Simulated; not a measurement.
# Single-point calculation, with input and output: TiAs

- system: TiAs (2 atoms in the cell)
- method: DFT, PBE, plane waves, norm-conserving potentials, Ueff = 4 eV on As f

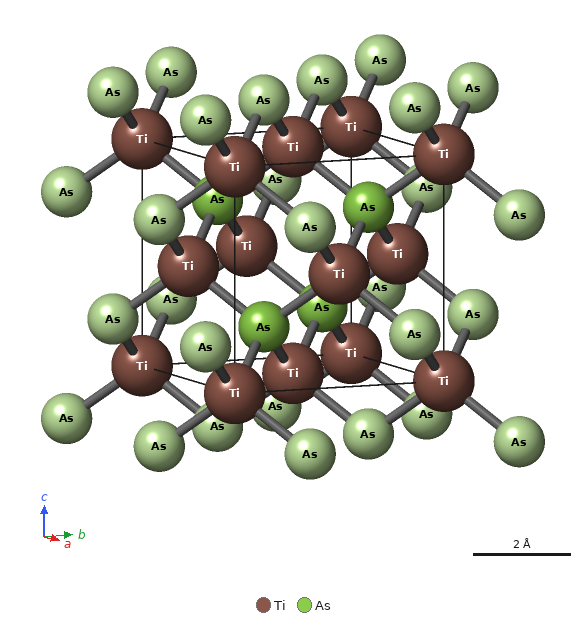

The input geometry (ball-and-stick view of the cell 4 times as large as that of the calculation, set on its symmetry axes, seen slightly off an axis; neighbours outside the cell are drawn fainter). An atom can appear more than once, as a periodic image. Near neighbours in the periodic cell (some may lie outside the picture): Ti has 4 As at 2.05 Å; As has 4 Ti at 2.05 Å.

The input:
```yaml
crystal:
  lattice:
    - [0.0, 2.3630556123, 2.3630556123]
    - [2.3630556123, 0.0, 2.3630556123]
    - [2.3630556123, 2.3630556123, 0.0]
  atoms:
    - { symbol: Ti, position: [0.0, 0.0, 0.0] }
    - { symbol: As, position: [0.25, 0.25, 0.25] }
kpoints:
  mp_grid: { grid: [11, 11, 11] }
scf:
  occupations: { method: fermi_dirac, width: 0.1 }
  max_iter: 80
hamiltonian:
  xc: pbe
  pseudopotentials: { kind: nc }
  hubbard: { sites: [{ species: As, l: f, u_eff: 4.0 }] }
output:
  forces: true
  stress: true
  eigenvalues: true
```

Hardware: 1 thread of Arm Neoverse V2, 112 GiB of memory available, shared host.

Run as:
```bash
dft run input.yaml --threads 1 --pin off --max-ram 2048MiB --backend cpu --events-out ev --progress --plain --runs-dir out
```

The program's output:
```
Error: inconsistent input (hamiltonian.hubbard.sites[].l, hamiltonian.hubbard.sites[].shell): the file of As doesn't list 4f, and it can't be added: PBE doesn't bind the shell 4f of the free atom, whose level lies at +1.10 eV. Type an atom or ion with it (hamiltonian.pseudopotentials.projection_atoms), take another file or name another shell
```

Outcome:

| quantity | value |
| --- | --- |
| outcome | refused by the program |
| space group (tolerance 0.01 Å) | F-43m (216) |

What went wrong:

A setting was made wrong on purpose: a U on a shell that isn't there (`hamiltonian.hubbard`). The program refused the input: “inconsistent input (hamiltonian.hubbard.sites[].l, hamiltonian.hubbard.sites[].shell): the file of As doesn't list 4f, and it can't be added: PBE doesn't bind the shell 4f of the free atom, whose level lies at +1.10 eV …”

The run behind this (2 atoms in its input) lasted 0.06 s of wall time on one thread of Arm Neoverse V2. The machine was shared, so the time is rough. The program was a development build.
